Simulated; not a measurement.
# H2S with CO: structure and interaction energy

Method: PBE0-D4 structure, single points in def2-TZVPPD; program: unnamed code, Gaussian basis.

Levels: PBE-D4, revPBE-D4, BLYP-D4, r2SCAN-D4, B97M-V, PBE0-D4, B3LYP-D4, HSE06-D4, wB97X-V, wB97M-V, B2PLYP, Hartree-Fock, MP2, CCSD, CCSD(T). The reference is CCSD(T) extrapolated to the basis limit.

Correlated methods freeze the cores. B3LYP uses VWN-RPA correlation. B2PLYP carries no dispersion term here.

## Step 1: The system as given

The pair, from a GFN2-xTB docking trial: 5 atoms, charge 0, spin multiplicity 1.

Atoms are counted from 1 here; the program's logs count them from 0.

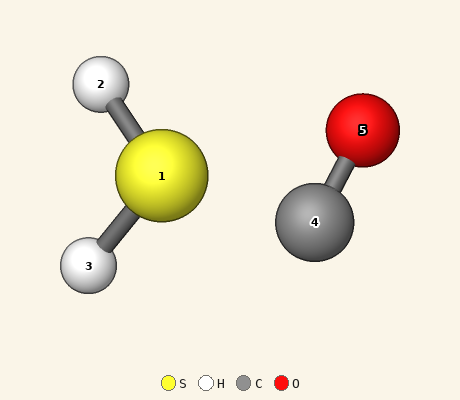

The starting geometry (sulfur yellow, hydrogen white, carbon grey, oxygen red); atoms are numbered from 1 in the order of the file.

Geometry (Å):

| atom | x (Å) | y (Å) | z (Å) |
| --- | --- | --- | --- |
| S1 | -0.25740 | 0.55180 | -1.03030 |
| H2 | 0.97000 | 0.06200 | -1.18140 |
| H3 | -0.82040 | -0.61420 | -1.31040 |
| C4 | -0.39500 | -0.20660 | 1.47950 |
| O5 | 0.50280 | 0.20700 | 2.04250 |

Atoms 1 to 3 are fragment A (H2S), the rest fragment B (CO).

## Step 2: A first relaxation in a small basis

Contents of pre/in.yaml:

```yaml
crystal:
  periodic: [false, false, false]
  atoms:
    - {symbol: S, position_ang: [-0.257400, 0.551800, -1.030300]}
    - {symbol: H, position_ang: [0.970000, 0.062000, -1.181400]}
    - {symbol: H, position_ang: [-0.820400, -0.614200, -1.310400]}
    - {symbol: C, position_ang: [-0.395000, -0.206600, 1.479500]}
    - {symbol: O, position_ang: [0.502800, 0.207000, 2.042500]}
basis:
  gaussian: {orbitals: def2-SVP}
hamiltonian: {xc: pbe, dispersion: d4}
relax: {f_tol: 0.03, max_steps: 250}
```

The run is started by

```console
$ dft run in.yaml --threads 2 --pin off --events-out ev --progress --plain --max-ram 5222MiB
```

**Question.** How long does this run take on 2 threads of AMD EPYC 7R43, shared host, and how much memory does it need?

About 19 s, with a peak of 0.14 GiB.
